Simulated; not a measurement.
# Structure of SnGe

SnGe in the orthorhombic space group Pmmn, a = 4.036 Å, b = 5.523 Å and c = 4.125 Å. This is the relaxed structure, by PBEsol.

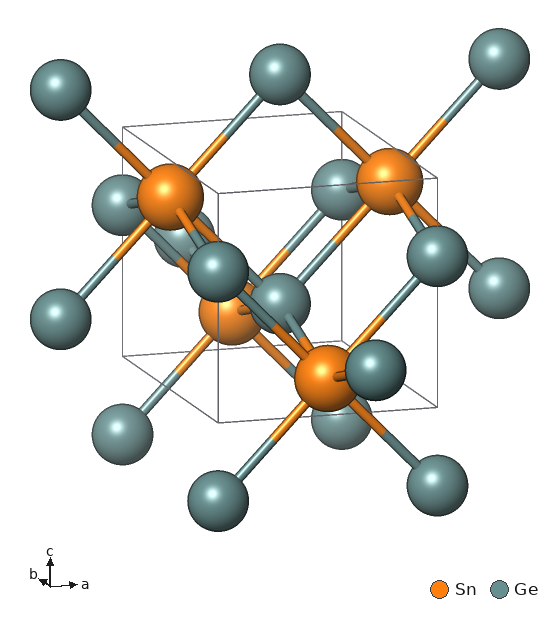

Thin lines mark the conventional cell. Atoms beyond the cell are drawn where they complete the neighbours of those inside.

Each Sn has six Ge neighbours, 2.86–2.89 Å away. Each Ge is bound to six Sn. The bonds link all atoms into one three-dimensional net.

The conventional cell holds 2 formula units in 92.0 Å³, which makes a density of 6.91 g/cm³. This arrangement was built for the calculation; it isn't taken from a measured crystal.

Cost of the run (cell relaxation, PBEsol, SnGe, 4 atoms, k-mesh 10×8×10, cutoff 420 eV): 21 s of wall time on 4 threads of Arm Neoverse V2, shared host.
